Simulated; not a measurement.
# Ta3SiO4: from a guess to a relaxed structure, part 2 of 3

The task: take a trial cell of Ta3SiO4 to zero force and stress.

DFT PBE, scalar-relativistic, plane waves, PAW. The steps go on from the part before.

### 4 A loose first relaxation

The input, input.yaml:

```yaml
crystal:
  lattice:
    - [4.87321493, 0.0, 0.0]
    - [0.0, 4.87321493, 0.0]
    - [0.0, 0.0, 4.87321493]
  atoms:
    - { symbol: Ta, position: [0.0, 0.5, 0.5], spin: 1.0 }
    - { symbol: Ta, position: [0.5, 0.0, 0.5], spin: 1.0 }
    - { symbol: Ta, position: [0.5, 0.5, 0.0], spin: 1.0 }
    - { symbol: Si, position: [0.0, 0.0, 0.0] }
    - { symbol: O, position: [0.5, 0.0, 0.0] }
    - { symbol: O, position: [0.0, 0.5, 0.0] }
    - { symbol: O, position: [0.0, 0.0, 0.5] }
    - { symbol: O, position: [0.5, 0.5, 0.5] }
basis:
  ecutwfc: 420
kpoints:
  mp_grid: { grid: [4, 4, 4] }
hamiltonian:
  xc: pbe
scf:
  occupations: { method: gaussian, width: 0.1 }
  lower_state_search: "off"
output:
  forces: true
  stress: true
  eigenvalues: true
  populations: true
magnetization:
  spin_polarized: true
relax:
  adjacent_minimum: "off"
  f_tol: 0.04
  max_steps: 70
  cell: { stress_tol: 0.4 }
```

On the command line:

```sh
dft run input.yaml --threads 1 --pin off --max-ram 2048MiB --backend cpu --events-out ev --progress --plain --runs-dir out
```

The program printed:

```text
Warning: RAYON_NUM_THREADS=1 ignored (pool sized by the plan → 1); use --threads N
Engine: dft, aarch64-unknown-linux-gnu
Pseudopotentials: kind: paw
Pseudopotential: Ta, paw, valence charge 13, recommended cutoff 420 eV (normal), Ta.paw
Pseudopotential: Si, paw, valence charge 4, recommended cutoff 420 eV (normal), Si.paw
Pseudopotential: O, paw, valence charge 6, recommended cutoff 420 eV (normal), O.paw
Functional definition: PBE
  parameter kappa = 0.804
  parameter beta = 0.06672455060314922
  exchange = pbe_x(kappa = kappa, mu = beta*pi^2/3)
  correlation = pbe_c(beta = beta)
Crystal: 8 atoms, lattice volume = 115.730 Å³
Basis set: ecut = 420 eV, 2301 PW (Γ), exchange–correlation on 72×72×72 points (8 copies of the dense FFT grid, shifted against one another)
Bands: 43, of which v1, the nominal top of the filled ones, is band 34 counted from 1 (33 counted from 0)
Symmetry: 48 space group operations
Space group: Pm-3m (ITA 221), of the structure as read, at distance tolerance 4.9e-5 Å
Magnetic group: BNS 221.92 (UNI 1594), of the structure as read, at distance tolerance 4.9e-5 Å
k-points: 10 of 64
Non-local potential: Ta, projectors of the file, l = 0: 3, l = 1: 2, l = 2: 2, l = 3: 1
Non-local potential: Si, projectors of the file, l = 0: 2, l = 1: 2, l = 2: 2
Non-local potential: O, projectors of the file, l = 0: 2, l = 1: 2, l = 2: 1
PAW form: soft (Blöchl's): semilocal exchange-correlation on the pseudo side does not see the compensation charge
PAW one-centre angular grid: Ta, 590 points (default); XC on 64 Gauss nodes
PAW one-centre angular grid: Si, 110 points (default); XC on 64 Gauss nodes
PAW one-centre angular grid: O, 110 points (default); XC on 64 Gauss nodes
Initial density: superposition of atomic densities (chi_scale 0.1, normalization cell, long waves kept (reshape's long-wave potential 0.03 eV rms))
Starting moments: Σ|m| = 3 μB on 3 of 8 sites
Initial wavefunctions: pseudopotential atomic-orbital guess
Functional: x = pbe(κ = 0.804, μ = 0.2195149727645171), c = pbe(β = 0.06672455060314922)
SCF iter   1: F=—  HF=-32697.518698 eV  |F-HF|=—  |Δ(HF+E_count)|=         —  Δρ=6.75e-2 (↑5.60e-2 ↓6.75e-2)  dr2=1.89e1  dr2_m=3.72e-1  M=2.490 μB ∫|m|=2.495 μB  β_m=0.30  ethr=3.10e-3  ⟨swp⟩=5.5  Hψ=3230  notcnv=0
preconditioner: auto → Kerker (q_TF=auto, 2.491 Å⁻¹)  [metal: Δε(μ)=0.039 eV  Ē_g=7.894 eV  σ=0.100 eV  W_gap=0.22  n_scr=26 (ndim 8)  ℏωp=22.6 eV  f_vac=0.000  D(μ)=9.97/eV (n_scr^D=122)]
spin=Collinear: Kerker preconditioning applied to the charge; magnetization (m = ρ↑ − ρ↓) channel mixes plain (no charge-response kernel on spin).
SCF iter   2: F=—  HF=-32694.964896 eV  |F-HF|=—  |Δ(HF+E_count)|=    2.55e0  Δρ=2.57e-2 (↑1.63e-2 ↓2.57e-2)  dr2=1.26e0  dr2_m=2.52e-1  M=2.374 μB ∫|m|=2.374 μB  β_m=0.30  ethr=3.10e-3  ⟨swp⟩=2.4  Hψ=1614  notcnv=0  defer=30
SCF iter   3: F=—  HF=-32694.935917 eV  |F-HF|=—  |Δ(HF+E_count)|=   2.90e-2  Δρ=1.59e-2 (↑1.26e-2 ↓1.59e-2)  dr2=2.61e-1  dr2_m=1.45e-1  M=2.299 μB ∫|m|=2.299 μB  β_m=0.30  ethr=1.88e-3  ⟨swp⟩=1.3  Hψ=1013  notcnv=0  defer=31
SCF iter   4: F=—  HF=-32694.977989 eV  |F-HF|=—  |Δ(HF+E_count)|=   4.21e-2  Δρ=9.56e-3 (↑9.05e-3 ↓9.56e-3)  dr2=2.58e-2  dr2_m=8.24e-2  M=2.181 μB ∫|m|=2.209 μB  β_m=0.30  ethr=3.90e-4  ⟨swp⟩=2.0  Hψ=1059  notcnv=0  defer=31
SCF iter   5: F=—  HF=-32694.999610 eV  |F-HF|=—  |Δ(HF+E_count)|=   2.16e-2  Δρ=6.61e-3 (↑6.61e-3 ↓6.54e-3)  dr2=6.85e-3  dr2_m=4.43e-2  M=2.168 μB ∫|m|=2.204 μB  β_m=0.30  ethr=3.85e-5  ⟨swp⟩=2.5  Hψ=1348  notcnv=0  defer=31
SCF iter   6: F=—  HF=-32695.008930 eV  |F-HF|=—  |Δ(HF+E_count)|=   9.32e-3  Δρ=4.79e-3 (↑4.79e-3 ↓4.58e-3)  dr2=4.74e-4  dr2_m=2.32e-2  M=2.198 μB ∫|m|=2.233 μB  β_m=1.00  ethr=1.02e-5  ⟨swp⟩=2.4  Hψ=1294  notcnv=0  defer=31
SCF iter   7: F=—  HF=-32695.020487 eV  |F-HF|=—  |Δ(HF+E_count)|=   1.16e-2  Δρ=1.08e-3 (↑1.08e-3 ↓9.19e-4)  dr2=1.86e-4  dr2_m=9.90e-4  M=2.247 μB ∫|m|=2.293 μB  β_m=1.00  ethr=7.08e-7  ⟨swp⟩=3.1  Hψ=1850  notcnv=0  defer=32
SCF iter   8: F=—  HF=-32695.022419 eV  |F-HF|=—  |Δ(HF+E_count)|=   1.93e-3  Δρ=6.06e-4 (↑5.43e-4 ↓6.06e-4)  dr2=2.28e-4  dr2_m=3.23e-4  M=2.298 μB ∫|m|=2.347 μB  β_m=1.00  ethr=2.77e-7  ⟨swp⟩=2.1  Hψ=1595  notcnv=0  defer=34
SCF iter   9: F=—  HF=-32695.023380 eV  |F-HF|=—  |Δ(HF+E_count)|=   9.61e-4  Δρ=3.68e-4 (↑3.60e-4 ↓3.68e-4)  dr2=1.66e-5  dr2_m=1.37e-4  M=2.333 μB ∫|m|=2.385 μB  β_m=1.00  ethr=2.77e-7  ⟨swp⟩=2.0  Hψ=1442  notcnv=0  defer=35
SCF iter  10: F=—  HF=-32695.023937 eV  |F-HF|=—  |Δ(HF+E_count)|=   5.57e-4  Δρ=2.62e-4 (↑2.58e-4 ↓2.62e-4)  dr2=1.53e-5  dr2_m=6.89e-5  M=2.361 μB ∫|m|=2.414 μB  β_m=1.00  ethr=2.48e-8  ⟨swp⟩=2.4  Hψ=1582  notcnv=0  defer=37
SCF iter  11: F=—  HF=-32695.024255 eV  |F-HF|=—  |Δ(HF+E_count)|=   3.18e-4  Δρ=2.03e-4 (↑1.71e-4 ↓2.03e-4)  dr2=8.98e-6  dr2_m=3.50e-5  M=2.380 μB ∫|m|=2.435 μB  β_m=1.00  ethr=2.29e-8  ⟨swp⟩=2.1  Hψ=1533  notcnv=0  defer=35
SCF iter  12: F=—  HF=-32695.024452 eV  |F-HF|=—  |Δ(HF+E_count)|=   1.97e-4  Δρ=1.70e-4 (↑1.70e-4 ↓1.35e-4)  dr2=1.59e-5  dr2_m=2.25e-5  M=2.397 μB ∫|m|=2.452 μB  β_m=0.30  ethr=1.34e-8  ⟨swp⟩=2.2  Hψ=1512  notcnv=0  defer=35
Mixer restart at iter 12: flushing history
spin-set hold released at iteration 12 (site moments contracting): the magnetisation degrees of freedom join the quasi-Newton model from the next iteration; the mixer history was flushed
SCF iter  13: F=—  HF=-32695.024563 eV  |F-HF|=—  |Δ(HF+E_count)|=   1.11e-4  Δρ=1.61e-4 (↑1.61e-4 ↓1.39e-4)  dr2=7.77e-6  dr2_m=2.29e-5  M=2.401 μB ∫|m|=2.457 μB  β_m=0.65  ethr=1.34e-8  ⟨swp⟩=2.0  Hψ=1197  notcnv=0  defer=35
SCF iter  14: F=—  HF=-32695.024341 eV  |F-HF|=—  |Δ(HF+E_count)|=   2.22e-4  Δρ=1.29e-4 (↑1.29e-4 ↓1.11e-4)  dr2=5.85e-6  dr2_m=1.41e-5  M=2.421 μB ∫|m|=2.477 μB  β_m=0.82  ethr=1.16e-8  ⟨swp⟩=2.5  Hψ=1546  notcnv=0  defer=35
SCF iter  15: F=—  HF=-32695.024358 eV  |F-HF|=—  |Δ(HF+E_count)|=   1.73e-5  Δρ=8.23e-5 (↑7.98e-5 ↓8.23e-5)  dr2=3.28e-6  dr2_m=6.08e-6  M=2.429 μB ∫|m|=2.485 μB  β_m=0.91  ethr=8.73e-9  ⟨swp⟩=2.0  Hψ=1406  notcnv=0  defer=35
SCF iter  16: F=—  HF=-32695.024375 eV  |F-HF|=—  |Δ(HF+E_count)|=   1.67e-5  Δρ=3.34e-5 (↑3.14e-5 ↓3.34e-5)  dr2=2.88e-7  dr2_m=1.07e-6  M=2.442 μB ∫|m|=2.499 μB  β_m=0.96  ethr=4.89e-9  ⟨swp⟩=2.3  Hψ=1528  notcnv=0  defer=35
SCF iter  17: F=—  HF=-32695.024379 eV  |F-HF|=—  |Δ(HF+E_count)|=   4.30e-6  Δρ=1.44e-5 (↑1.44e-5 ↓1.22e-5)  dr2=1.18e-7  dr2_m=1.74e-7  M=2.450 μB ∫|m|=2.507 μB  β_m=0.98  ethr=1.49e-10  ⟨swp⟩=10.8  Hψ=4128  notcnv=0
iter 18 did not close the SCF: its close was put off for a magnetic moment that had not settled (scf_convergence_deferred on its scf_iter line)
SCF iter  18: F=-32695.024380 eV  HF=-32695.024380 eV  |F-HF|=4.46e-8  |Δ(HF+E_count)|=   7.04e-7  Δρ=5.41e-6 (↑5.41e-6 ↓2.33e-6)  dr2=5.14e-8  dr2_m=3.90e-9  M=2.454 μB ∫|m|=2.511 μB  β_m=0.88  ethr=1.49e-10  ⟨swp⟩=5.6  Hψ=3328  notcnv=0
SCF iter  19: F=-32695.024380 eV  HF=-32695.024380 eV  |F-HF|=4.32e-8  |Δ(HF+E_count)|=   3.25e-9  Δρ=3.29e-6 (↑3.13e-6 ↓3.29e-6)  dr2=4.66e-8  dr2_m=2.47e-10  M=2.454 μB ∫|m|=2.512 μB  ethr=7.67e-11  ⟨swp⟩=2.0  Hψ=2758  notcnv=0
SCF 1 converged in 19 iterations: F = -32695.024380 eV  dr2 = 4.66e-8
relax step   1: F+E_penalty+E_count = -32695.02437993 eV  Δ(F+E_penalty+E_count) = +0.000e0 eV  max|allowed force component| = 2.720e-29 eV/Å  Δτ_max = 0.0000 Å  P = -26.782 GPa  Ω = 115.730 Å³  (19 SCF iters, dr2 threshold 1.00e-7 eV, accepted)
[... 34 lines left out ...]
relax step   2: F+E_penalty+E_count = -32697.15622423 eV  Δ(F+E_penalty+E_count) = -2.132e0 eV  max|allowed force component| = 3.478e-29 eV/Å  Δτ_max = 0.0000 Å  P = -13.135 GPa  Ω = 99.616 Å³  energy of the carried Pulay correction = +4.620e-2 eV  (22 SCF iters, dr2 threshold 8.00e-7 eV, accepted)
[... 24 lines left out ...]
relax step   3: F+E_penalty+E_count = -32697.39528722 eV  Δ(F+E_penalty+E_count) = -2.391e-1 eV  max|allowed force component| = 8.312e-30 eV/Å  Δτ_max = 0.0000 Å  P = +9.581 GPa  Ω = 87.889 Å³  energy of the carried Pulay correction = +8.445e-2 eV  (14 SCF iters, dr2 threshold 8.00e-7 eV, accepted)
[... 25 lines left out ...]
relax step   4: F+E_penalty+E_count = -32697.50770529 eV  Δ(F+E_penalty+E_count) = -1.124e-1 eV  max|allowed force component| = 9.269e-30 eV/Å  Δτ_max = 0.0000 Å  P = +0.263 GPa  Ω = 92.063 Å³  energy of the carried Pulay correction = +7.034e-2 eV  (12 SCF iters, dr2 threshold 8.00e-7 eV, accepted)
[... 21 lines left out ...]
relax step   5: F+E_penalty+E_count = -32697.48573398 eV  Δ(F+E_penalty+E_count) = +2.197e-2 eV  max|allowed force component| = 1.081e-29 eV/Å  Δτ_max = 0.0000 Å  P = -0.252 GPa  Ω = 92.063 Å³  stress off target by 2.52e-1 GPa  SCF on the basis re-selected at this cell (its energy is not comparable with the rows above)  (10 SCF iters)
basis re-selected at this cell: Δ(F+E_penalty+E_count) = +2.197e-2 eV, ΔP = -0.515 GPa vs the last step (what re-selecting the basis moved, of the pressure what is left beyond the Pulay correction that the steps carried, after the strain that the cell walked since its last selection, with what the two solves' SCF thresholds leave and, on support functions, any second-order correction that the steps lacked; it is no measure of the basis error at this ecutwfc). The dense FFT grid was sized anew with the basis: this SCF ran on 32×32×32 points, the steps before it on 36×36×36, so part of this shift can come from that change (see relax.cell in the input reference). This SCF's stress stands 2.52e-1 GPa from its target on what of the cell is left free (relax.cell.stress_tol is 4.00e-1 GPa) and its largest allowed force component is 1.08e-29 eV/Å (relax.f_tol is 4.00e-2 eV/Å): within both
SCF converged after 10 iterations
Magnetization: -0.0000 μB (33.5000 up, 33.5000 down)
Absolute magnetization: 0.0000 μB (∫|ρ↑−ρ↓|, with the PAW one-centre terms)
Spin contamination: 0.0000 ħ² per cell (⟨S²⟩ above its minimum at these occupations)
Per-site moments (μB) at R_I (Å): [(-4.793005298224546e-6, 0.9312994991277918), (-4.793005298245975e-6, 0.9312994991277918), (-4.793005298369674e-6, 0.9312994991277918), (-2.1831435437879027e-7, 0.9312994991277918), (-1.1691610064238404e-6, 0.9312994991277918), (-1.1691610064960364e-6, 0.9312994991277918), (-1.1691610063426724e-6, 0.9312994991277918), (-5.580502546029022e-7, 0.9312994991277918)]
Free energy (F): -32697.485734 eV
Harris-Foulkes:  -32697.485734 eV  (|F-HF|=3.64e-12)
Internal energy: -32697.445161 eV  (E = F + TS)
E sigma→0 (E₀):  -32697.465448 eV
Entropy (-TS):   -0.040573 eV (-5.072 meV/atom)
Fermi energy:    17.440898 eV
--- Per-component energies (eV) ---
  E_band       = -274.721770
  E_kinetic    = 1844.472000
  E_local      = -2971.776686  (includes V_loc(G=0)·N_el)
  E_nonlocal   = 259.882787
  E_hartree    = 1054.941967
  E_xc         = -1006.437944
  E_vxc        = -1036.794928  (∫ρ·V_xc dr)
  E_paw        = -26331.483137  (= ΣΔE_a)
  E_vpaw       = -480.398843  (= ΣTr[D̂ρ^β])
  E_aug_tail   = 0.009932  (compensation charges beyond the density's cutoff)
  E_ewald      = -5547.054080
  E_smearing   = -0.040573  (= −TS)
  E_closure    = 0.000000  (closes the sum)
  Σ components = -32697.485734   (vs F -32697.485734, Δ=0.00e0)
--- Forces (eV/Å), atoms counted from 1 ---
  atom   1  Ta     0.00000000     0.00000000     0.00000000
  atom   2  Ta    -0.00000000     0.00000000    -0.00000000
  atom   3  Ta     0.00000000    -0.00000000    -0.00000000
  atom   4  Si     0.00000000     0.00000000     0.00000000
  atom   5  O      0.00000000    -0.00000000    -0.00000000
  atom   6  O      0.00000000     0.00000000     0.00000000
  atom   7  O      0.00000000     0.00000000    -0.00000000
  atom   8  O      0.00000000     0.00000000     0.00000000
  max |Σ_I F_I| component: 1.87e-29 eV/Å
--- Stress (GPa, compression-positive) ---
       -0.251510       0.000000      -0.000000
        0.000000      -0.251510      -0.000000
       -0.000000      -0.000000      -0.251510
  P = ⅓ Tr σ = -0.2515 GPa (-2.515 kbar)
--- Band table (eV; the first three rows and the last of 20) ---
  k-point 0 ↑: bands = ["-52.1318", "-52.0941", "-52.0941", "-18.8529", "-18.8529", "-18.8529", "-18.6033", "-18.6033", "-18.6033", "-18.4741", "-18.4741", "-18.4741", "-4.9555", "-4.4025", "-3.8095", "-3.8095", "8.9381", "8.9381", "8.9381", "10.4837", "10.4837", "10.4837", "11.2595", "11.2595", "11.2595", "11.3658", "11.6619", "11.6619", "11.6619", "13.4066", "13.4066", "13.4066", "16.9014", "16.9772", "16.9772", "16.9772", "18.0531", "18.0531", "19.3195", "19.3195", "19.5249", "20.0022", "20.5913"]
[... 3 lines left out ...]
--- Relaxed structure (4 steps of the walk, 4 accepted, 1 SCFs on fresh bases) ---
  F+E_penalty+E_count = -32697.48573398 eV   max|allowed force component| = 1.081e-29 eV/Å   (the final SCF, on the basis selected at the relaxed cell)
  cell:  # Å, volume = 92.0632 Å³
    - [4.515391510922627, -2.8246972517679458e-33, 1.5407439555097887e-33]
    - [2.3111159332646834e-33, 4.515391510922627, -1.2839532962581572e-34]
    - [-5.135813185032629e-34, -1.2839532962581572e-34, 4.515391510922627]
  atoms:
    - { symbol: Ta, position: [-1.1204229664706484e-47, 0.5, 0.5] }
    - { symbol: Ta, position: [0.5, 1.3844921198277573e-47, 0.5] }
    - { symbol: Ta, position: [0.5, 0.5, -1.1760164724405661e-48] }
    - { symbol: Si, position: [-8.009567328673187e-47, -1.9106892772950576e-47, 1.230891071472383e-47] }
    - { symbol: O, position: [0.5, -6.273513327528402e-47, 1.817480002862693e-48] }
    - { symbol: O, position: [-5.636326220642422e-47, 0.5, 1.8254982969929696e-48] }
    - { symbol: O, position: [-5.612805891193611e-47, 1.1594453312379945e-47, 0.5] }
    - { symbol: O, position: [0.5, 0.5, 0.5] }
--- Löwdin populations: 8 sites ---
  site symbol       q [e]    m [muB]
     0     Ta     12.1871    -0.0000
     1     Ta     12.1871    -0.0000
     2     Ta     12.1871    -0.0000
     3     Si      3.5959    -0.0000
     4      O      6.6128    -0.0000
     5      O      6.6128    -0.0000
     6      O      6.6128    -0.0000
     7      O      6.5999    -0.0000
  spilling = 0.006037 (of n_electrons = 67.000000)
```

It took 2 min on 1 thread of Arm Neoverse N1, shared host; peak memory 0.43 GiB.

The steps of the relaxation:

| step | E - E(step 1) (eV/cell) | largest force component (eV/Å) | pressure (GPa) | volume (Å³) |
| --- | --- | --- | --- | --- |
| 1 | 0.0000 | 0.0000 | -26.78 | 115.73 |
| 2 | -2.1318 | 0.0000 | -13.14 | 99.62 |
| 3 | -2.3709 | 0.0000 | 9.58 | 87.89 |
| 4 | -2.4833 | 0.0000 | 0.26 | 92.06 |
| 5 | -2.4614 | 0.0000 | -0.25 | 92.06 |

Step 1 is the start. Step 5 repeats the geometry before it on a plane-wave basis chosen anew for that cell, so its energy need not be comparable with the rows above.

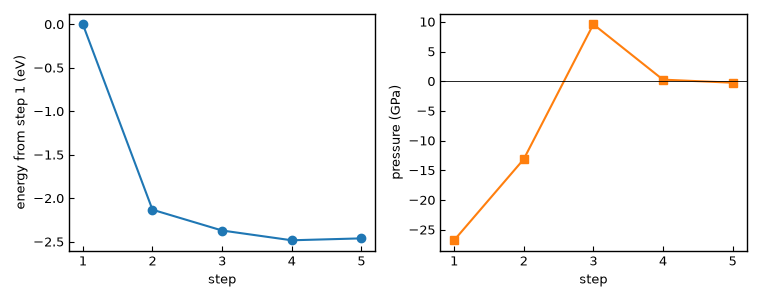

Energy and pressure along the relaxation.

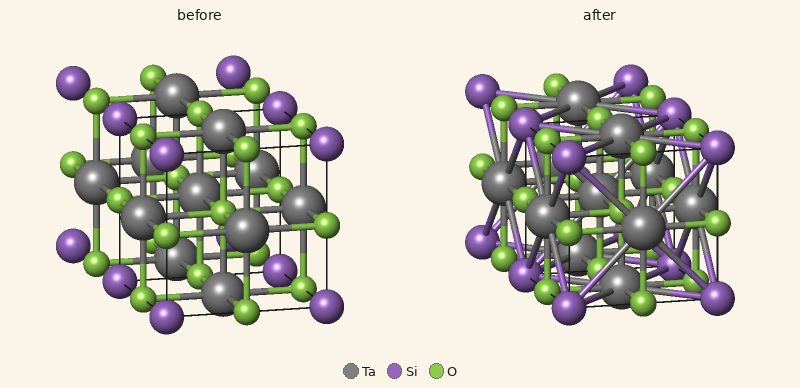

Before and after, at one scale.

|  | before | after | change |
| --- | --- | --- | --- |
| a (Å) | 4.873 | 4.515 | -7.3 % |
| b (Å) | 4.873 | 4.515 | -7.3 % |
| c (Å) | 4.873 | 4.515 | -7.3 % |
| volume (Å³/atom) | 14.47 | 11.51 | -20.5 % |
| shortest distance (Å) | 2.437 | 2.258 | -7.3 % |
| space group (0.01 Å) | Pm-3m | Pm-3m | same |

The run keeps the 48 symmetry operations of the start, so it could not have lowered the symmetry.

By site:

```
atom  Löwdin electrons
 Ta1             12.19
 Ta2             12.19
 Ta3             12.19
 Si4              3.60
  O5              6.61
  O6              6.61
  O7              6.61
  O8              6.60
```

The Löwdin counts miss 0.40 of the 67 electrons, which the atomic orbitals do not span, so they are no charges.

(Continued in part 3 of 3.)
